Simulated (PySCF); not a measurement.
# Geometry relaxation, with input and output: C3H10Ge

System: C3H10Ge, SMILES [CH3][GeH]([CH3])[CH3].
Method: PBE0-D3(BJ)/def2-SVP geometry optimisation, gas phase (PySCF 2.14.0).

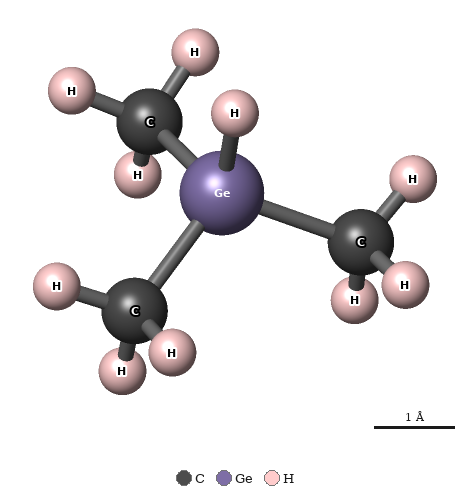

The structure as given in the input (ball-and-stick view, seen at a tilt). Sticks mark near contacts. Bond lengths as drawn: C–Ge 1.94 to 1.97 Å, C–H 1.07 to 1.14 Å and Ge–H 1.52 Å.

Key numbers:

| quantity | value |
| --- | --- |
| outcome | converged |
| total energy | −2196.601939 hartree |
| dipole moment | 0.55 D |
| point group | Cs |
| hardware | 1 CPU thread, shared host |
| wall time | 37 s |
| peak memory | 0.54 GiB |

Input:
```
{"job": {"xc": "PBE0", "basis": "def2-SVP", "d3": "d3bj", "grid": 1, "maxiter": 30, "shake": 0.01, "kind": "geom"}, "charge": 0, "multiplicity": 1}
C     -0.265130     1.751300    -0.532010
Ge     0.091460     0.124960     0.486640
C      1.666610    -0.787060    -0.259770
C     -1.433960    -1.076750     0.448220
H      0.557810     2.450910    -0.524060
H     -0.496850     1.536700    -1.577220
H     -1.139930     2.296920    -0.134650
H      0.397780     0.513540     1.924060
H      1.917300    -1.679100     0.330630
H      1.504710    -1.072960    -1.274430
H      2.550320    -0.140950    -0.218790
H     -1.690930    -1.364190    -0.564840
H     -2.373600    -0.586360     0.861590
H     -1.292740    -1.982040     1.026880
```

The first line tells a small driver script what to run in PySCF; the rest is the geometry in Å.

Run as:
```bash
OMP_NUM_THREADS=1 python <driver script> task.json out
```

Output:
```
step   0  E = -2196.59848382  max force = 0.027716
step   1  E = -2196.60066679  max force = 0.008901
step   2  E = -2196.60146984  max force = 0.002360
step   3  E = -2196.60185557  max force = 0.001636
step   4  E = -2196.60192133  max force = 0.001603
step   5  E = -2196.60193647  max force = 0.000432
step   6  E = -2196.60193859  max force = 0.000151
optimisation converged
```

Trajectory as extended XYZ (Å, eV, eV/Å), 7 frames, from step=0 to step=6:
```
14
Properties=species:S:1:pos:R:3:forces:R:3 step=0 energy=-59772.48927
C    -0.2651    1.7513   -0.5320   -0.8453  -0.0279   0.1110
Ge    0.0915    0.1250    0.4866    0.3446  -0.1100  -0.4331
C     1.6666   -0.7871   -0.2598    0.0924   0.3389   1.2675
C    -1.4340   -1.0768    0.4482   -1.4252   0.9356   0.5506
H     0.5578    2.4509   -0.5241    0.6807   0.3234   0.0991
H    -0.4969    1.5367   -1.5772   -0.0094  -0.2076  -0.3083
H    -1.1399    2.2969   -0.1346    0.0682  -0.1467   0.0781
H     0.3978    0.5135    1.9241    0.0763   0.1096   0.4712
H     1.9173   -1.6791    0.3306   -0.1104  -0.1173  -0.0010
H     1.5047   -1.0730   -1.2744   -0.2184  -0.3600  -1.1734
H     2.5503   -0.1409   -0.2188    0.0781   0.2155  -0.0384
H    -1.6909   -1.3642   -0.5648    0.0128  -0.1768  -0.6227
H    -2.3736   -0.5864    0.8616    0.9780  -0.3184  -0.3146
H    -1.2927   -1.9820    1.0269    0.2776  -0.4583   0.3141
14
Properties=species:S:1:pos:R:3:forces:R:3 step=1 energy=-59772.54868
C    -0.0647    1.6962   -0.6254    0.0548   0.0990   0.0027
Ge    0.1507    0.0780    0.4558   -0.0772   0.0548   0.1384
C     1.5856   -1.0491   -0.2480   -0.0506   0.0031  -0.2807
C    -1.6191   -0.7730    0.5305    0.4577  -0.2645  -0.0264
H     0.8360    2.3285   -0.6239    0.0314  -0.0645   0.0087
H    -0.3009    1.4399   -1.6685    0.0034  -0.0410  -0.0307
H    -0.8946    2.3028   -0.2327   -0.0210  -0.0185   0.0206
H     0.5263    0.4931    1.9110   -0.0157  -0.0379  -0.1458
H     1.7163   -1.9561    0.3558   -0.0156  -0.0687   0.0582
H     1.3908   -1.3521   -1.2942   -0.0130   0.0592   0.1965
H     2.5317   -0.4880   -0.2311    0.0141   0.0015   0.0088
H    -1.9783   -1.0539   -0.4727    0.0072   0.0523   0.0732
H    -2.2716   -0.0027    0.9505   -0.3469  -0.0043   0.0901
H    -1.6309   -1.6692    1.1793   -0.0287   0.2297  -0.1135
14
Properties=species:S:1:pos:R:3:forces:R:3 step=2 energy=-59772.57053
C    -0.0516    1.7075   -0.6268    0.0047   0.0540  -0.0162
Ge    0.1456    0.0950    0.4632   -0.0832   0.0632   0.0536
C     1.5657   -1.0412   -0.2492    0.0029  -0.0400  -0.0552
C    -1.6060   -0.7819    0.5352    0.1213   0.0775   0.0152
H     0.8615    2.3213   -0.6242    0.0149  -0.0329   0.0058
H    -0.2852    1.4420   -1.6694    0.0037  -0.0099   0.0063
H    -0.8768    2.3244   -0.2391    0.0078  -0.0035  -0.0065
H     0.5282    0.5081    1.9068    0.0142   0.0044  -0.0041
H     1.6889   -1.9505    0.3574   -0.0062   0.0010  -0.0004
H     1.3529   -1.3413   -1.2870   -0.0181   0.0042   0.0231
H     2.5185   -0.4903   -0.2413   -0.0006  -0.0145   0.0023
H    -1.9494   -1.0697   -0.4690   -0.0075   0.0030  -0.0183
H    -2.3172   -0.0530    0.9553   -0.0579  -0.1028  -0.0203
H    -1.5978   -1.6759    1.1746    0.0039  -0.0036   0.0148
14
Properties=species:S:1:pos:R:3:forces:R:3 step=3 energy=-59772.58102
C    -0.0375    1.7282   -0.6284   -0.0162  -0.0173   0.0000
Ge    0.1366    0.1221    0.4758   -0.0063   0.0510  -0.0081
C     1.5354   -1.0355   -0.2492    0.0077  -0.0117   0.0745
C    -1.5883   -0.7949    0.5398   -0.0841   0.0654  -0.0049
H     0.8914    2.3169   -0.6251    0.0043   0.0003   0.0027
H    -0.2681    1.4518   -1.6689   -0.0005   0.0054   0.0105
H    -0.8532    2.3635   -0.2517    0.0142   0.0149  -0.0103
H     0.5307    0.5371    1.9131    0.0113   0.0117   0.0289
H     1.6480   -1.9454    0.3598   -0.0014   0.0148  -0.0136
H     1.2976   -1.3347   -1.2792   -0.0168  -0.0150  -0.0580
H     2.4988   -0.5040   -0.2559    0.0041  -0.0145  -0.0103
H    -1.9082   -1.0937   -0.4692    0.0137  -0.0227  -0.0282
H    -2.3588   -0.1253    0.9540    0.0358  -0.0078  -0.0124
H    -1.5471   -1.6917    1.1715    0.0342  -0.0744   0.0293
14
Properties=species:S:1:pos:R:3:forces:R:3 step=4 energy=-59772.58281
C    -0.0331    1.7377   -0.6283   -0.0116  -0.0218   0.0056
Ge    0.1328    0.1346    0.4812    0.0112   0.0250  -0.0085
C     1.5216   -1.0342   -0.2477    0.0044   0.0035   0.0436
C    -1.5819   -0.8017    0.5406   -0.0824   0.0114   0.0034
H     0.9021    2.3166   -0.6255    0.0016   0.0045  -0.0007
H    -0.2635    1.4582   -1.6678   -0.0024   0.0052   0.0030
H    -0.8428    2.3836   -0.2571    0.0090   0.0115  -0.0034
H     0.5313    0.5517    1.9178   -0.0009   0.0035   0.0107
H     1.6286   -1.9438    0.3621   -0.0016   0.0044  -0.0065
H     1.2721   -1.3338   -1.2760   -0.0060  -0.0059  -0.0252
H     2.4909   -0.5140   -0.2633    0.0040  -0.0093  -0.0109
H    -1.8888   -1.1068   -0.4713    0.0145  -0.0105  -0.0078
H    -2.3700   -0.1520    0.9525    0.0378   0.0032  -0.0073
H    -1.5220   -1.7016    1.1694    0.0223  -0.0247   0.0039
14
Properties=species:S:1:pos:R:3:forces:R:3 step=5 energy=-59772.58323
C    -0.0323    1.7420   -0.6279   -0.0038  -0.0088   0.0029
Ge    0.1313    0.1400    0.4832    0.0094   0.0031  -0.0048
C     1.5158   -1.0339   -0.2465    0.0030   0.0069   0.0095
C    -1.5798   -0.8053    0.5405   -0.0222  -0.0129  -0.0017
H     0.9056    2.3168   -0.6264    0.0012   0.0012  -0.0027
H    -0.2642    1.4623   -1.6668   -0.0030   0.0025  -0.0003
H    -0.8378    2.3937   -0.2581    0.0033   0.0044   0.0022
H     0.5303    0.5581    1.9200   -0.0056  -0.0002   0.0017
H     1.6197   -1.9434    0.3637   -0.0017  -0.0010  -0.0009
H     1.2607   -1.3340   -1.2742   -0.0008  -0.0005  -0.0007
H     2.4887   -0.5207   -0.2677    0.0012  -0.0033  -0.0054
H    -1.8798   -1.1135   -0.4728    0.0050   0.0001   0.0017
H    -2.3714   -0.1612    0.9517    0.0084   0.0061   0.0013
H    -1.5096   -1.7064    1.1679    0.0057   0.0025  -0.0029
14
Properties=species:S:1:pos:R:3:forces:R:3 step=6 energy=-59772.58328
C    -0.0327    1.7426   -0.6275   -0.0004  -0.0007   0.0006
Ge    0.1314    0.1406    0.4831    0.0048  -0.0012  -0.0019
C     1.5155   -1.0340   -0.2462    0.0025   0.0038  -0.0002
C    -1.5796   -0.8061    0.5401    0.0016  -0.0077  -0.0026
H     0.9058    2.3165   -0.6277    0.0009  -0.0012  -0.0028
H    -0.2668    1.4638   -1.6663   -0.0031   0.0008   0.0001
H    -0.8363    2.3958   -0.2563    0.0018   0.0011   0.0031
H     0.5292    0.5588    1.9203   -0.0048  -0.0005   0.0000
H     1.6184   -1.9435    0.3641   -0.0008  -0.0011   0.0004
H     1.2591   -1.3344   -1.2736   -0.0005  -0.0001   0.0028
H     2.4893   -0.5226   -0.2692   -0.0001  -0.0006  -0.0018
H    -1.8785   -1.1147   -0.4733   -0.0005   0.0019   0.0017
H    -2.3702   -0.1614    0.9517   -0.0008   0.0014   0.0015
H    -1.5072   -1.7071    1.1674   -0.0006   0.0042  -0.0011
```

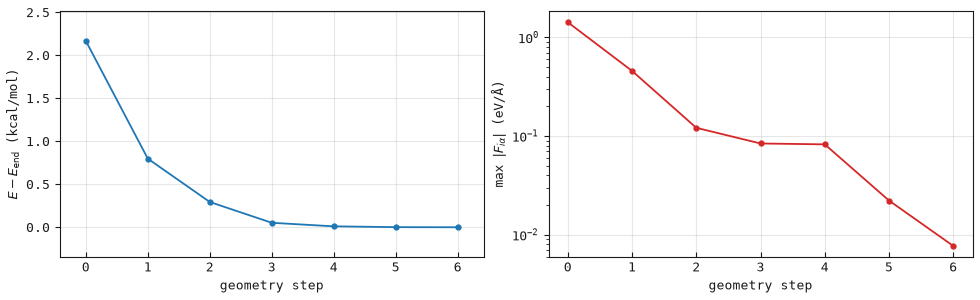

Progress of the relaxation, step by step (steps are counted from 0).

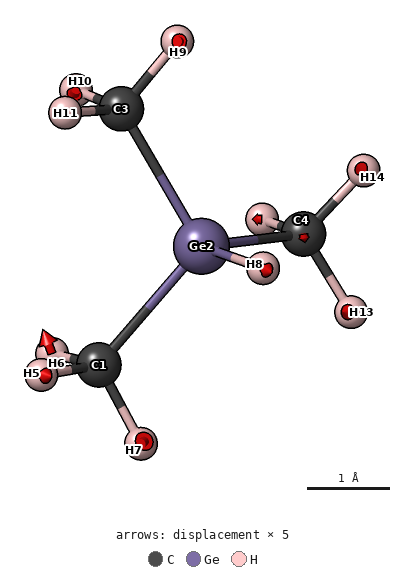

The starting structure with the displacements as red arrows, magnified 5 times (ball-and-stick view, seen at a tilt). The two geometries are laid on each other by the best rigid fit. The atom that moves furthest after the best rigid fit is H6 (0.068 Å). Largest moves by element: H 0.068 Å, C 0.024 Å, Ge 0.012 Å. Among the contacts that change: C4–H13 1.138 → 1.100 Å, C3–H10 1.067 → 1.101 Å, Ge2–H8 1.520 → 1.549 Å, C1–H5 1.080 → 1.100 Å. Among the angles that change: H12–C4–H13 105.0° → 108.3°, Ge2–C4–H14 113.8° → 110.8°, Ge2–C1–H5 113.4° → 110.8°. After 6 geometry steps the energy has fallen by 2.17 kcal/mol. The largest force component goes from 1.4 to 0.0077 eV/Å. (Atoms are counted from 1 in the order of the input.)

Hardware: one thread of Arm Neoverse V2. The machine was shared with other jobs.
